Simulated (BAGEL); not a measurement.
**C2H2ClF (SMILES C=C(F)Cl) at HF/def2-SVPD (density fitting with qzvpp-jkfit)**

What is the vertical ionisation energy of C2H2ClF at HF/def2-SVPD (density fitting with qzvpp-jkfit)? 

The results are computed with BAGEL 1.2.2.

16 further runs of the same task are left out: 16 set aside as unsound or not needed.

## Step 1: The system as given

C2H2ClF has 6 atoms, charge 0, and is taken as a singlet. As SMILES, `C=C(F)Cl`. The shape is that of a PBE0-D4/def2-TZVP optimisation.

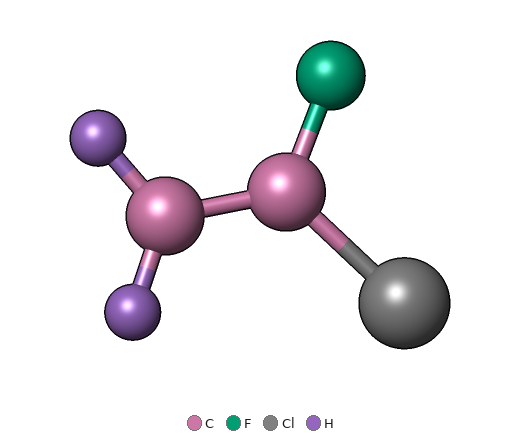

The structure, seen from a chosen angle (carbon pink, fluorine teal, chlorine grey, hydrogen purple).

## Step 2: A single-point energy at HF/def2-SVPD (density fitting with qzvpp-jkfit)

Input file calc.json:

```json
{ "bagel" : [

{
  "title" : "molecule",
  "basis" : "def2-svpd.json",
  "df_basis" : "qzvpp-jkfit",
  "angstrom" : true,
  "geometry" : [
    { "atom" : "C", "xyz" : [   -0.311700,    0.672400,    0.122900 ] },
    { "atom" : "C", "xyz" : [    0.305000,   -0.469200,   -0.106800 ] },
    { "atom" : "F", "xyz" : [    1.613300,   -0.550900,   -0.295000 ] },
    { "atom" : "Cl", "xyz" : [   -0.446400,   -2.001200,   -0.200600 ] },
    { "atom" : "H", "xyz" : [    0.261700,    1.588400,    0.162100 ] },
    { "atom" : "H", "xyz" : [   -1.379800,    0.696600,    0.271100 ] }
  ]
},
{ "title" : "hf" },
{ "title" : "print", "file" : "orbitals.molden", "orbitals" : true }

]}
```

The basis set def2-SVPD is read from a file made from the Basis Set Exchange's data (not shown).

Launch:

```sh
$ BAGEL_NUM_THREADS=1 BAGEL calc.json > calc.out
```

Output:

```text
* using 1 threads per process

  ===============================================================
  ===============================================================

  *** Geometry ***

  { "atom" : "C", "xyz" : [     -0.589028,      1.270652,      0.232247 ] },
  { "atom" : "C", "xyz" : [      0.576366,     -0.886659,     -0.201823 ] },
  { "atom" : "F", "xyz" : [      3.048695,     -1.041050,     -0.557469 ] },
  { "atom" : "Cl", "xyz" : [     -0.843574,     -3.781720,     -0.379079 ] },
  { "atom" : "H", "xyz" : [      0.494541,      3.001641,      0.306325 ] },
  { "atom" : "H", "xyz" : [     -2.607444,      1.316383,      0.512305 ] },

  Number of auxiliary basis functions:      391

  Since a DF basis is specified, we compute 2- and 3-index integrals:
    o Being stored without compression. Storage requirement is 0.035 GB

  Number of basis functions:      106
  Number of electrons      :       40

    * METHOD: MOLECULE                             0.14

  *** RHF ***

  === Nuclear Repulsion ===
   150.1500934065

      * DIIS with orbital gradients will be used.

  === RHF iteration (def2-svpd.json) ===
      0       -635.33494838          0.01646093           0.06
      1       -635.46902112          0.01109460           0.05
      2       -635.52801270          0.00169470           0.05
      3       -635.53033161          0.00052267           0.05
      4       -635.53055192          0.00015157           0.06
      5       -635.53058191          0.00005013           0.05
      6       -635.53058587          0.00002237           0.05
      7       -635.53058638          0.00000563           0.06
      8       -635.53058641          0.00000220           0.05
      9       -635.53058642          0.00000077           0.05
     10       -635.53058642          0.00000028           0.05
     11       -635.53058642          0.00000011           0.05
     12       -635.53058642          0.00000003           0.05
     13       -635.53058642          0.00000001           0.05
     14       -635.53058642          0.00000000           0.05
    * SCF iteration converged.

    * Permanent dipole moment:
           (    0.402660,    -0.486699,    -0.116923) a.u.

    * METHOD: HF                                   0.95

    * METHOD: PRINT                                0.02

  ===============================================================
```

Run time: 1.3 s. Hardware: 1 thread of Arm Neoverse V2, shared host; peak memory 0.12 GiB.

## Step 3: The doublet cation, same level

Input file input.json:

```json
{ "bagel": [

{
  "title": "molecule",
  "basis": "def2-svpd.json",
  "df_basis": "qzvpp-jkfit",
  "angstrom": "true",
  "geometry": [
    { "atom": "C", "xyz": [      -0.311700,       0.672400,       0.122900 ] },
    { "atom": "C", "xyz": [       0.305000,      -0.469200,      -0.106800 ] },
    { "atom": "F", "xyz": [       1.613300,      -0.550900,      -0.295000 ] },
    { "atom": "Cl", "xyz": [      -0.446400,      -2.001200,      -0.200600 ] },
    { "atom": "H", "xyz": [       0.261700,       1.588400,       0.162100 ] },
    { "atom": "H", "xyz": [      -1.379800,       0.696600,       0.271100 ] }
  ]
},

{
  "title": "uhf",
  "charge": 1,
  "nopen": 1
},

{
  "title": "print",
  "file": "orbitals.molden",
  "orbitals": "true"
}

]}
```

The basis set def2-SVPD is read from a file made from the Basis Set Exchange's data (not shown).

Launch:

```sh
$ BAGEL_NUM_THREADS=1 BAGEL input.json > input.out
```

Output:

```text
* using 1 threads per process

  ===============================================================
  ===============================================================

  *** Geometry ***

  { "atom" : "C", "xyz" : [     -0.589028,      1.270652,      0.232247 ] },
  { "atom" : "C", "xyz" : [      0.576366,     -0.886659,     -0.201823 ] },
  { "atom" : "F", "xyz" : [      3.048695,     -1.041050,     -0.557469 ] },
  { "atom" : "Cl", "xyz" : [     -0.843574,     -3.781720,     -0.379079 ] },
  { "atom" : "H", "xyz" : [      0.494541,      3.001641,      0.306325 ] },
  { "atom" : "H", "xyz" : [     -2.607444,      1.316383,      0.512305 ] },

  Number of auxiliary basis functions:      391

  Since a DF basis is specified, we compute 2- and 3-index integrals:
    o Being stored without compression. Storage requirement is 0.035 GB

  Number of basis functions:      106
  Number of electrons      :       40

    * METHOD: MOLECULE                             0.14

  *** Open-shell HF ***

  === Nuclear Repulsion ===
   150.1500934065

      * DIIS with orbital gradients will be used.

  === UHF iteration (def2-svpd.json) ===
      0       -634.97172616          0.03594396           0.11
      1       -635.09535752          0.02717099           0.11
      2       -635.14522848          0.01813999           0.11
      3       -635.18889746          0.00124794           0.11
      4       -635.18966408          0.00042267           0.11
      5       -635.18982370          0.00024180           0.11
      6       -635.18992209          0.00014261           0.11
      7       -635.18995958          0.00007064           0.12
      8       -635.18997669          0.00003471           0.12
      9       -635.18998098          0.00001438           0.11
     10       -635.18998153          0.00000626           0.11
     11       -635.18998160          0.00000374           0.11
     12       -635.18998163          0.00000215           0.11
     13       -635.18998164          0.00000106           0.12
     14       -635.18998164          0.00000051           0.12
     15       -635.18998164          0.00000027           0.11
     16       -635.18998164          0.00000018           0.11
     17       -635.18998164          0.00000009           0.11
     18       -635.18998164          0.00000006           0.11
     19       -635.18998164          0.00000003           0.11
     20       -635.18998164          0.00000001           0.11
     21       -635.18998164          0.00000001           0.11
    * SCF iteration converged.

    * S^2 (UHF) is 0.7584

    * Permanent dipole moment:
           (    0.825537,    -1.498672,    -0.303755) a.u.

    * METHOD: UHF                                  2.63

    * METHOD: PRINT                                0.02

  ===============================================================
```

It took 3 s on 1 thread of Arm Neoverse V2, shared host; peak memory 0.12 GiB.

## Step 4: Results

At HF/def2-SVPD (density fitting with qzvpp-jkfit):

```
                                          quantity          value
                     singlet C2H2ClF: total energy  -635.53059 Eh
                    singlet C2H2ClF: dipole moment         1.63 D
                      singlet C2H2ClF: HOMO energy      -10.49 eV
                      singlet C2H2ClF: LUMO energy        2.64 eV
                    singlet C2H2ClF: HOMO–LUMO gap       13.13 eV
                      doublet cation: total energy  -635.18998 Eh
                              doublet cation: ⟨S²⟩          0.758
vertical ionisation energy (to the doublet cation)       9.268 eV
```

**Reading.** Removing an electron at fixed nuclei costs 9.27 eV (214 kcal/mol). −ε(HOMO) before ionisation, 10.49 eV, is 1.22 eV above this ionisation energy.
